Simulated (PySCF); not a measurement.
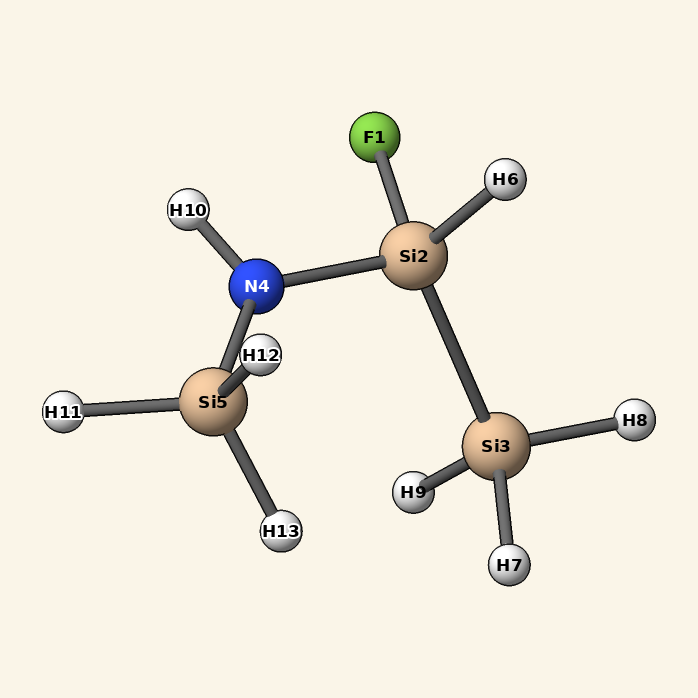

The questions are on Hirshfeld charges. The computed structure is the end point of a GFN2-xTB optimisation. No frequency run is at hand to confirm it as a minimum. Level of theory: PBE0/pcSseg-1, gas phase (PySCF 2.14.0).

**Which atom carries the highest charge (most positive or least negative)?**

Si2 (0.39 e).

**And the lowest?**

N4 (−0.34 e).

Give the Hirshfeld charges atom by atom.

```tsv
atom	value (e)
F1	−0.21
Si2	0.39
Si3	0.22
N4	−0.34
Si5	0.36
H6	−0.09
H7	−0.07
H8	−0.07
H9	−0.06
H10	0.12
H11	−0.07
H12	−0.09
H13	−0.08
```

The geometry is semi-empirical. Around Si such bond lengths and angles can be off by a tenth of an ångström or more and by several degrees, and values that hang on the shape move with them.

Cost: the PBE0/pcSseg-1 NMR shielding run behind this (13 atoms in its input) needed 19 s (wall time) on one thread of Arm Neoverse V1, with a peak memory of 0.7 GiB. The host was shared with other jobs, which can slow a run.
